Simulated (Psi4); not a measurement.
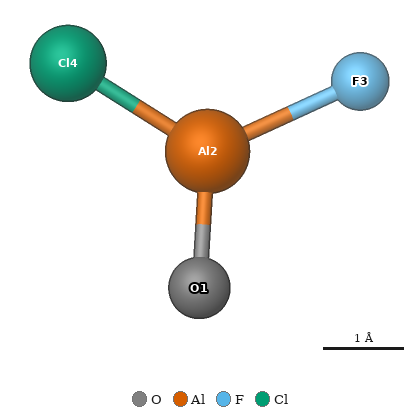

Fig. 1: The input geometry (ball-and-stick view, seen on its broad side; atoms are numbered from 1 in the order of the input). Sticks mark near contacts.

# Single-point calculation, with input and output: AlClOF

AlClOF, multiplicity 2, computed with PBE0/def2-SVP, UKS, dispersion D4 (Psi4 1.11).

Output:
```
Psi4 1.11 release

   => Loading Basis Set <=

    Name: DEF2-SVP
    Role: ORBITAL
    Keyword: BASIS

         ---------------------------------------------------------
                                   SCF
                              UHF Reference
                        1 Threads,   1525 MiB Core
         ---------------------------------------------------------

  ==> Geometry <==

    Molecular point group: c1
    Full point group: C1

    Geometry (in Angstrom), charge = 0, multiplicity = 2:

       Center              X                  Y                   Z               Mass
    ------------   -----------------  -----------------  -----------------  -----------------
         O            1.205857421314     0.538758972570     1.520935002550    15.994914619570
         AL           0.274457421314    -0.148141027430     0.242835002550    26.981538530000
         F            0.555517421314    -2.196939027430    -0.232444997450    18.998403162730
         CL          -1.065142578686     1.061458972570    -0.756764997450    34.968852682000

  Running in c1 symmetry.

  Rotational constants: A =      0.18798  B =      0.09517  C =      0.06318 [cm^-1]
  Rotational constants: A =   5635.52101  B =   2853.25099  C =   1894.21460 [MHz]
  Nuclear repulsion =  173.383191343122235

  Charge       = 0
  Multiplicity = 2
  Electrons    = 47
  Nalpha       = 24
  Nbeta        = 23

  ==> Algorithm <==

  SCF Algorithm Type is DF.
  DIIS enabled.
  MOM disabled.
  Fractional occupation disabled.
  Guess Type is SAD.
  Energy threshold   = 1.00e-06
  Density threshold  = 1.00e-06
  Integral threshold = 1.00e-12

  ==> Primary Basis <==

  Basis Set: DEF2-SVP
    Blend: DEF2-SVP
    Number of shells: 28
    Number of basis functions: 64
    Number of Cartesian functions: 68
    Spherical Harmonics?: true
    Max angular momentum: 2

   => Loading Basis Set <=

    Name: (DEF2-SVP AUX)
    Role: JKFIT
    Keyword: DF_BASIS_SCF

  ==> Integral Setup <==

  DFHelper Memory: AOs need 0.014 GiB; user supplied 1.118 GiB.
  SCF_SUBTYPE=INCORE selected. In-core MEM_DF algorithm will be used.
  Using in-core AOs.

  ==> MemDFJK: Density-Fitted J/K Matrices <==

    J tasked:                   Yes
    K tasked:                   Yes
    wK tasked:                   No
    Memory [MiB]:              1144
    Algorithm:                 Core
    Schwarz Cutoff:           1E-12
    Mask sparsity (%):       5.1270
    Fitting Condition:        1E-10

   => Auxiliary Basis Set <=

  Basis Set: (DEF2-SVP AUX)
    Blend: DEF2-UNIVERSAL-JKFIT
    Number of shells: 126
    Number of basis functions: 410
    Number of Cartesian functions: 496
    Spherical Harmonics?: true
    Max angular momentum: 4

  Minimum eigenvalue in the overlap matrix is 3.3804639068E-02.
  Reciprocal condition number of the overlap matrix is 1.0546986549E-02.
    Using symmetric orthogonalization.

  ==> Pre-Iterations <==

  SCF Guess: Superposition of Atomic Densities via on-the-fly atomic UHF (no occupation information).

   -------------------------
    Irrep   Nso     Nmo
   -------------------------
     A         64      64
   -------------------------
    Total      64      64
   -------------------------

  ==> Iterations <==

                           Total Energy        Delta E     RMS |[F,P]|

   @DF-UHF iter SAD:  -873.86952925039782   -8.73870e+02   0.00000e+00
   @DF-UHF iter   1:  -874.92529255301667   -1.05576e+00   1.23527e-02 ADIIS/DIIS
   @DF-UHF iter   2:  -874.70195612128725    2.23336e-01   1.84232e-02 ADIIS/DIIS
   @DF-UHF iter   3:  -875.34706387959159   -6.45108e-01   3.57211e-03 ADIIS/DIIS
   @DF-UHF iter   4:  -875.40028256810831   -5.32187e-02   2.15584e-03 ADIIS/DIIS
   @DF-UHF iter   5:  -875.41976769086864   -1.94851e-02   9.01381e-04 ADIIS/DIIS
   @DF-UHF iter   6:  -875.42459805343935   -4.83036e-03   2.34490e-04 ADIIS/DIIS
   @DF-UHF iter   7:  -875.42500435019235   -4.06297e-04   1.46114e-04 ADIIS/DIIS
   @DF-UHF iter   8:  -875.42524149800636   -2.37148e-04   1.05083e-04 ADIIS/DIIS
   @DF-UHF iter   9:  -875.42542030372908   -1.78806e-04   8.16659e-05 DIIS
   @DF-UHF iter  10:  -875.42562254605104   -2.02242e-04   6.35096e-05 DIIS
   @DF-UHF iter  11:  -875.42575423798394   -1.31692e-04   2.97788e-05 DIIS
   @DF-UHF iter  12:  -875.42577854667275   -2.43087e-05   1.37389e-05 DIIS
   @DF-UHF iter  13:  -875.42578226345563   -3.71678e-06   5.03278e-06 DIIS
   @DF-UHF iter  14:  -875.42578252958663   -2.66131e-07   1.46396e-06 DIIS
   @DF-UHF iter  15:  -875.42578254643922   -1.68526e-08   6.39618e-07 DIIS
  Energy and wave function converged.

    Wavefunction stable under totally symmetric rotations.
    Lowest totally symmetric eigenvalue: 0.007636
    Lowest UHF->UHF stability eigenvalues:
       A 0.007636

    Stability analysis over.

  ==> Post-Iterations <==

   @Spin Contamination Metric:   5.962611339E-03
   @S^2 Expected:                7.500000000E-01
   @S^2 Observed:                7.559626113E-01
   @S   Expected:                5.000000000E-01
   @S   Observed:                5.000000000E-01

    Orbital Energies [Eh]
    ---------------------

    Alpha Occupied:

       1A   -104.829129     2A    -58.600330     3A    -26.204675
       4A    -20.644843     5A    -10.592943     6A     -8.067272
       7A     -8.065001     8A     -8.064994     9A     -5.021226
      10A     -3.342314    11A     -3.340548    12A     -3.338298
      13A     -1.422240    14A     -1.353694    15A     -1.123450
      16A     -0.680174    17A     -0.648481    18A     -0.588348
      19A     -0.582778    20A     -0.554558    21A     -0.553974
      22A     -0.551136    23A     -0.512441    24A     -0.507960

    Alpha Virtual:

      25A      0.030316    26A      0.061048    27A      0.163645
      28A      0.177384    29A      0.237840    30A      0.397779
      31A      0.439165    32A      0.464906    33A      0.528438
      34A      0.587510    35A      0.622548    36A      0.668065
      37A      0.782520    38A      0.841247    39A      1.004312
      40A      1.009740    41A      1.051808    42A      1.056453
      43A      1.150189    44A      1.187613    45A      1.192040
      46A      1.250190    47A      1.250361    48A      1.264908
      49A      1.440350    50A      1.564499    51A      1.569485
      52A      1.616473    53A      1.636263    54A      1.926304
      55A      2.871704    56A      2.874439    57A      2.969684
      58A      3.011333    59A      3.350521    60A      3.550463
      61A      3.551065    62A      3.552215    63A      3.562697
      64A      3.653356

    Beta Occupied:

       1A   -104.829052     2A    -58.600782     3A    -26.204507
       4A    -20.605245     5A    -10.592864     6A     -8.067169
       7A     -8.064994     8A     -8.064711     9A     -5.022020
      10A     -3.342982    11A     -3.341372    12A     -3.338539
      13A     -1.421685    14A     -1.192101    15A     -1.122139
      16A     -0.622927    17A     -0.566759    18A     -0.557223
      19A     -0.553460    20A     -0.549195    21A     -0.538586
      22A     -0.509796    23A     -0.507032

    Beta Virtual:

      24A      0.025923    25A      0.038733    26A      0.062832
      27A      0.169709    28A      0.217104    29A      0.264375
      30A      0.396212    31A      0.447365    32A      0.467554
      33A      0.528026    34A      0.588396    35A      0.623298
      36A      0.682910    37A      0.787296    38A      0.856552
      39A      1.004905    40A      1.011228    41A      1.052276
      42A      1.068114    43A      1.168376    44A      1.194486
      45A      1.209513    46A      1.272698    47A      1.284821
      48A      1.376129    49A      1.466707    50A      1.565978
      51A      1.569681    52A      1.629396    53A      1.643957
      54A      1.928360    55A      2.991347    56A      2.994081
      57A      3.031161    58A      3.081637    59A      3.394669
      60A      3.550626    61A      3.551304    62A      3.552462
      63A      3.564242    64A      3.655858

    Final Occupation by Irrep:
              A
    DOCC [    23 ]
    SOCC [     1 ]
    NA   [    24 ]
    NB   [    23 ]

  @DF-UHF Final Energy:  -875.42578254643922

   => Energetics <=

    Nuclear Repulsion Energy =            173.3831913431222347
    One-Electron Energy =               -1560.2120519278241773
    Two-Electron Energy =                 511.4030780382627199
    Total Energy =                       -875.4257825464392226

  UHF NO Occupations:
  HONO-2 :   22  A 1.9990699
  HONO-1 :   23  A 1.9985302
  HONO-0 :   24  A 1.0000000
  LUNO+0 :   25  A 0.0014698
  LUNO+1 :   26  A 0.0009301
  LUNO+2 :   27  A 0.0005349
  LUNO+3 :   28  A 0.0000460

Computation Completed

Properties will be evaluated at   0.000000,   0.000000,   0.000000 [a0]

Properties computed using the SCF density matrix

 Multipole Moments:

 ------------------------------------------------------------------------------------
     Multipole            Electronic (a.u.)      Nuclear  (a.u.)        Total (a.u.)
 ------------------------------------------------------------------------------------

 L = 1.  Multiply by 2.5417464519 to convert [e a0] to [Debye]
 Dipole X            :         -0.4905963            0.2022740           -0.2883223
 Dipole Y            :         -0.3739223            1.2407747            0.8668525
 Dipole Z            :         -0.6778551            0.6941439            0.0162888
 Magnitude           :                                                    0.9136894

 ------------------------------------------------------------------------------------

	total time  =          1 seconds =       0.02 minutes

   => Loading Basis Set <=

    Name: DEF2-SVP
    Role: ORBITAL
    Keyword: BASIS

   => PBE0-D4(BJ,EEQ)ATM: Empirical Dispersion <=

        a1 =       0.400856
        a2 =       5.029288
       alp =      16.000000
        s6 =       1.000000
        s8 =       1.200655
        s9 =       1.000000
        ga =       3.000000
        gc =       2.000000
        wf =       6.000000

         ---------------------------------------------------------
                                   SCF
                              UKS Reference
                        1 Threads,   1525 MiB Core
         ---------------------------------------------------------

  ==> Geometry <==

    Molecular point group: c1
    Full point group: C1

    Geometry (in Angstrom), charge = 0, multiplicity = 2:

       Center              X                  Y                   Z               Mass
    ------------   -----------------  -----------------  -----------------  -----------------
         O            1.205857421314     0.538758972570     1.520935002550    15.994914619570
         AL           0.274457421314    -0.148141027430     0.242835002550    26.981538530000
         F            0.555517421314    -2.196939027430    -0.232444997450    18.998403162730
         CL          -1.065142578686     1.061458972570    -0.756764997450    34.968852682000

  Running in c1 symmetry.

  Rotational constants: A =      0.18798  B =      0.09517  C =      0.06318 [cm^-1]
  Rotational constants: A =   5635.52101  B =   2853.25099  C =   1894.21460 [MHz]
  Nuclear repulsion =  173.383191343122235

  Charge       = 0
  Multiplicity = 2
  Electrons    = 47
  Nalpha       = 24
  Nbeta        = 23

  ==> Algorithm <==

  SCF Algorithm Type is DF.
  DIIS enabled.
  MOM disabled.
  Fractional occupation disabled.
  Guess Type is READ.
  Energy threshold   = 1.00e-06
  Density threshold  = 1.00e-06
  Integral threshold = 1.00e-12

  ==> Primary Basis <==

  Basis Set: DEF2-SVP
    Blend: DEF2-SVP
    Number of shells: 28
    Number of basis functions: 64
    Number of Cartesian functions: 68
    Spherical Harmonics?: true
    Max angular momentum: 2

  ==> DFT Potential <==

   => LibXC <=

    Version 7.1.2

   => Composite Functional: PBE0-D4BJEEQATM <=

    PBE0-d4bjeeqatm Hyb-GGA Exchange-Correlation Functional

    Deriv               =              1
    GGA                 =           TRUE
    Meta                =          FALSE

    Exchange Hybrid     =           TRUE
    MP2 Hybrid          =          FALSE

   => Exchange Functionals <=

    0.7500   Perdew, Burke & Ernzerhof

   => Exact (HF) Exchange <=

    0.2500               HF

   => Correlation Functionals <=

    1.0000   Perdew, Burke & Ernzerhof

   => LibXC Density Thresholds  <==

    XC_HYB_GGA_XC_PBEH:  1.00E-15

   => Molecular Quadrature <=

    Radial Scheme          =       TREUTLER
    Pruning Scheme         =           NONE
    Nuclear Scheme         =       TREUTLER

    Blocking Scheme        =         OCTREE
    BS radius alpha        =              1
    Pruning alpha          =              1
    Radial Points          =             75
    Spherical Points       =            302
    Total Points           =          86945
    Total Blocks           =            725
    Max Points             =            256
    Max Functions          =             61
    Weights Tolerance      =       1.00E-15

   => Loading Basis Set <=

    Name: (DEF2-SVP AUX)
    Role: JKFIT
    Keyword: DF_BASIS_SCF

   => Loading Basis Set <=

    Name: DEF2-SVP
    Role: ORBITAL
    Keyword: BASIS

  Reading orbitals from file scr/output.default.9055.180.npy, no projection.

  ==> Integral Setup <==

  DFHelper Memory: AOs need 0.014 GiB; user supplied 1.005 GiB.
  SCF_SUBTYPE=INCORE selected. In-core MEM_DF algorithm will be used.
  Using in-core AOs.

  ==> MemDFJK: Density-Fitted J/K Matrices <==

    J tasked:                   Yes
    K tasked:                   Yes
    wK tasked:                   No
    Memory [MiB]:              1029
    Algorithm:                 Core
    Schwarz Cutoff:           1E-12
    Mask sparsity (%):       5.1270
    Fitting Condition:        1E-10

   => Auxiliary Basis Set <=

  Basis Set: (DEF2-SVP AUX)
    Blend: DEF2-UNIVERSAL-JKFIT
    Number of shells: 126
    Number of basis functions: 410
    Number of Cartesian functions: 496
    Spherical Harmonics?: true
    Max angular momentum: 4

  Cached 100.0% of DFT collocation blocks in 0.113 [GiB].

  Minimum eigenvalue in the overlap matrix is 3.3804639068E-02.
  Reciprocal condition number of the overlap matrix is 1.0546986549E-02.
    Using symmetric orthogonalization.

  ==> Pre-Iterations <==

  SCF Guess: Orbitals guess was supplied from a previous computation.

   -------------------------------------------------------
    Irrep   Nso     Nmo     Nalpha   Nbeta   Ndocc  Nsocc
   -------------------------------------------------------
     A         64      64      24      23      23       1
   -------------------------------------------------------
    Total      64      64      24      23      23       1
   -------------------------------------------------------

  ==> Iterations <==

                           Total Energy        Delta E     RMS |[F,P]|

   @DF-UKS iter   0:  -876.91645949220617   -8.76916e+02   3.24274e-03
   @DF-UKS iter   1:  -876.93107140598579   -1.46119e-02   1.56076e-03 ADIIS/DIIS
   @DF-UKS iter   2:  -876.92359480263565    7.47660e-03   2.77692e-03 ADIIS/DIIS
   @DF-UKS iter   3:  -876.93529295877590   -1.16982e-02   1.63697e-04 ADIIS/DIIS
   @DF-UKS iter   4:  -876.93534046561729   -4.75068e-05   8.45703e-05 DIIS
   @DF-UKS iter   5:  -876.93535389697763   -1.34314e-05   2.04914e-05 DIIS
   @DF-UKS iter   6:  -876.93535502781742   -1.13084e-06   8.80696e-06 DIIS
   @DF-UKS iter   7:  -876.93535529844155   -2.70624e-07   3.20570e-06 DIIS
   @DF-UKS iter   8:  -876.93535535855756   -6.01160e-08   1.30940e-06 DIIS
   @DF-UKS iter   9:  -876.93535536889317   -1.03356e-08   4.35103e-07 DIIS
  Energy and wave function converged.

  ==> Post-Iterations <==

   Electrons on quadrature grid:
      Nalpha   =   24.0000459310 ; deviation = 4.593e-05
      Nbeta    =   23.0000458664 ; deviation = 4.587e-05
      Ntotal   =   47.0000917973 ; deviation = 9.180e-05

   @Spin Contamination Metric:   3.284903759E-03
   @S^2 Expected:                7.500000000E-01
   @S^2 Observed:                7.532849038E-01
   @S   Expected:                5.000000000E-01
   @S   Observed:                5.000000000E-01

    Orbital Energies [Eh]
    ---------------------

    Alpha Occupied:

       1A   -101.713866     2A    -56.268133     3A    -24.702784
       4A    -19.297161     5A     -9.566246     6A     -7.304316
       7A     -7.299362     8A     -7.299213     9A     -4.292511
      10A     -2.828696    11A     -2.824188    12A     -2.822960
      13A     -1.074946    14A     -1.017994    15A     -0.875178
      16A     -0.484035    17A     -0.466770    18A     -0.428825
      19A     -0.403160    20A     -0.393211    21A     -0.381319
      22A     -0.377635    23A     -0.353927    24A     -0.353122

    Alpha Virtual:

      25A     -0.085198    26A     -0.038783    27A      0.054054
      28A      0.073630    29A      0.120591    30A      0.271729
      31A      0.283529    32A      0.312628    33A      0.366609
      34A      0.421861    35A      0.453403    36A      0.480924
      37A      0.597241    38A      0.631527    39A      0.753843
      40A      0.760450    41A      0.803046    42A      0.810727
      43A      0.899640    44A      0.939121    45A      0.945632
      46A      0.997770    47A      1.001801    48A      1.008841
      49A      1.184889    50A      1.266893    51A      1.273230
      52A      1.338508    53A      1.346244    54A      1.608859
      55A      2.536401    56A      2.538905    57A      2.627772
      58A      2.665363    59A      2.991191    60A      3.158730
      61A      3.161606    62A      3.162088    63A      3.169237
      64A      3.254855

    Beta Occupied:

       1A   -101.713717     2A    -56.268339     3A    -24.702268
       4A    -19.271358     5A     -9.566105     6A     -7.304123
       7A     -7.299292     8A     -7.298814     9A     -4.292839
      10A     -2.829092    11A     -2.824428    12A     -2.823241
      13A     -1.073565    14A     -0.938011    15A     -0.873750
      16A     -0.474255    17A     -0.411772    18A     -0.395335
      19A     -0.392112    20A     -0.373438    21A     -0.366175
      22A     -0.352507    23A     -0.352135

    Beta Virtual:

      24A     -0.195679    25A     -0.081956    26A     -0.037854
      27A      0.061125    28A      0.090470    29A      0.125844
      30A      0.270682    31A      0.285553    32A      0.315264
      33A      0.365465    34A      0.422175    35A      0.452914
      36A      0.489953    37A      0.600878    38A      0.641709
      39A      0.754847    40A      0.762411    41A      0.803581
      42A      0.819845    43A      0.912119    44A      0.947747
      45A      0.956641    46A      1.012161    47A      1.019303
      48A      1.070898    49A      1.205459    50A      1.267227
      51A      1.275281    52A      1.343583    53A      1.360126
      54A      1.610840    55A      2.621145    56A      2.635697
      57A      2.678635    58A      2.709328    59A      3.026607
      60A      3.159768    61A      3.162094    62A      3.163019
      63A      3.171488    64A      3.258276

    Final Occupation by Irrep:
              A
    DOCC [    23 ]
    SOCC [     1 ]
    NA   [    24 ]
    NB   [    23 ]

  @DF-UKS Final Energy:  -876.93535536889317

   => Energetics <=

    Nuclear Repulsion Energy =            173.3831913431222347
    One-Electron Energy =               -1560.4932748999731302
    Two-Electron Energy =                 559.6909745020080891
    DFT Exchange-Correlation Energy =     -49.5136901237059135
    Empirical Dispersion Energy =          -0.0025561903443984
    VV10 Nonlocal Energy =                  0.0000000000000000
    Total Energy =                       -876.9353553688931697

  UHF NO Occupations:
  HONO-2 :   22  A 1.9994446
  HONO-1 :   23  A 1.9993732
  HONO-0 :   24  A 1.0000000
  LUNO+0 :   25  A 0.0006268
  LUNO+1 :   26  A 0.0005554
  LUNO+2 :   27  A 0.0003070
  LUNO+3 :   28  A 0.0001487

Computation Completed

Properties will be evaluated at   0.000000,   0.000000,   0.000000 [a0]

Properties computed using the SCF density matrix

 Multipole Moments:

 ------------------------------------------------------------------------------------
     Multipole            Electronic (a.u.)      Nuclear  (a.u.)        Total (a.u.)
 ------------------------------------------------------------------------------------

 L = 1.  Multiply by 2.5417464519 to convert [e a0] to [Debye]
 Dipole X            :         -0.4662139            0.2022740           -0.2639399
 Dipole Y            :         -0.5100673            1.2407747            0.7307074
 Dipole Z            :         -0.7032105            0.6941439           -0.0090666
 Magnitude           :                                                    0.7769683

 ------------------------------------------------------------------------------------

	total time  =          4 seconds =       0.07 minutes

    Psi4 run time: 0:00:04.64
```

This output came from the following input.

Input (input.dat):
```
memory 1.6 GB

molecule {
  0 2
  O      0.928440     1.064498     1.404480
  Al    -0.002960     0.377598     0.126380
  F      0.278100    -1.671200    -0.348900
  Cl    -1.342560     1.587198    -0.873220
  symmetry c1
}

set globals {
  basis def2-SVP
  reference uks
}

set reference uhf
set stability_analysis follow
set max_attempts 5
energy("scf")
set reference uks
set stability_analysis none
set guess read
set guess_mix false

energy("pbe0-d4")
```

Command:
```bash
psi4 -i input.dat -o output.dat -n 1
```

Summary:

- outcome: converged
- total energy: −876.935355 hartree
- dispersion energy: −0.002556 hartree
- basis functions: 64
- ⟨S²⟩: 0.753
- dipole moment: 1.97 D
- hardware: 1 thread of Intel Xeon (Granite Rapids), 32 GiB of memory available, shared host
- wall time: 5.7 s
- peak memory: 0.34 GiB
